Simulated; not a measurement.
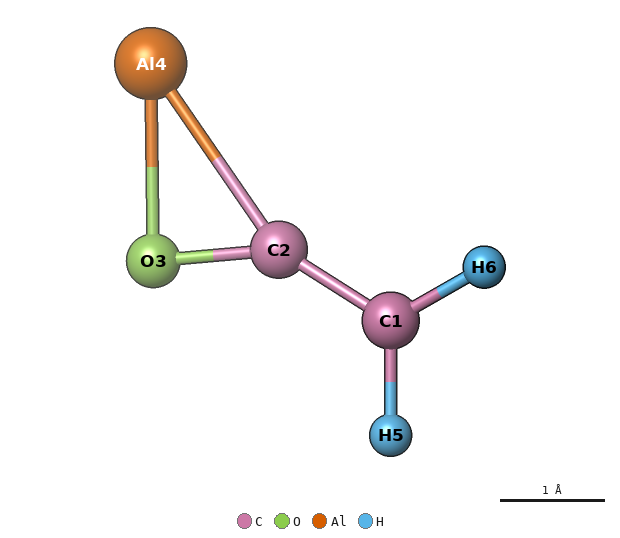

Orthographic view. Distant atoms are faded towards the background colour. Charge 0, doublet. The computed structure is the end point of a PBE-D4/def2-SVP optimisation. No frequency run is at hand to confirm it as a minimum.

Give the geometry as a Z-matrix, atoms in numerical order, with these reference atoms: 2 to 1; 3 to 2, 1; 4 to 3, 2, 1; 5 to 1, 2, 3; 6 to 1, 5, 2.

```
C  
C    1   1.331
O    2   1.299   1   144.4
Al   3   1.901   2    85.2   1   180.0
H    1   1.106   2   120.0   3     0.0
H    1   1.099   5   118.8   2   180.0
```

Timing: the run behind this (6 atoms in its input) took 21 s (wall time) on 2 threads of Arm Neoverse N1. The host was shared, and the program was a development build.
